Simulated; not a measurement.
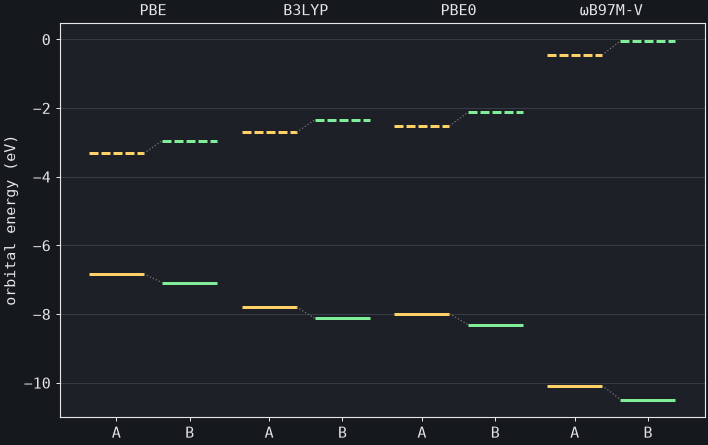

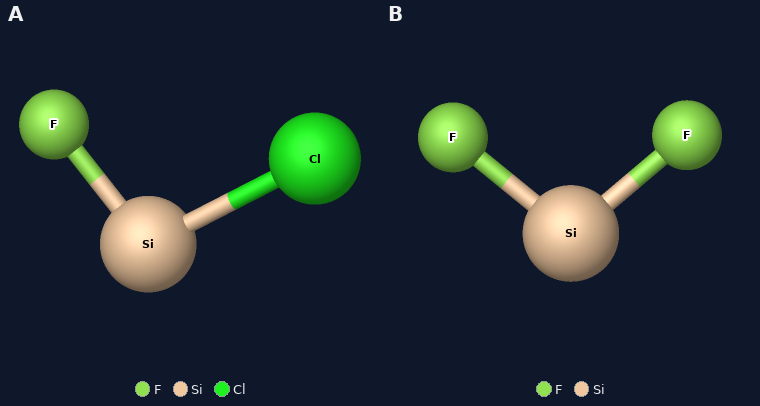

One change: A, SiClF (SMILES F[Si]Cl), becomes B, SiF₂ (SMILES F[Si]F). Cl on Si is replaced by F. HOMO (solid) and LUMO (dashed) computed in def2-TZVPP at PBE0-D4/def2-TZVP geometries, both minima by their frequencies, gas phase.

Q: What does the change do to HOMO and LUMO?

A: PBE: the HOMO falls by 0.25 eV, the LUMO rises by 0.37 eV, and the separation goes from 3.51 to 4.13 eV. B3LYP: the HOMO falls by 0.33 eV, the LUMO rises by 0.36 eV, and the separation goes from 5.09 to 5.79 eV. PBE0: the HOMO falls by 0.32 eV, the LUMO rises by 0.40 eV, and the separation goes from 5.46 to 6.18 eV. ωB97M-V: the HOMO falls by 0.41 eV, the LUMO rises by 0.41 eV, and the separation goes from 9.62 to 10.44 eV.

Q: Do the functionals agree on the effect?

A: They agree on the direction for both levels; the HOMO shift lies between −0.41 and −0.25 eV and the LUMO shift between 0.36 and 0.41 eV, while the separations themselves differ by up to 6.3 eV between functionals.
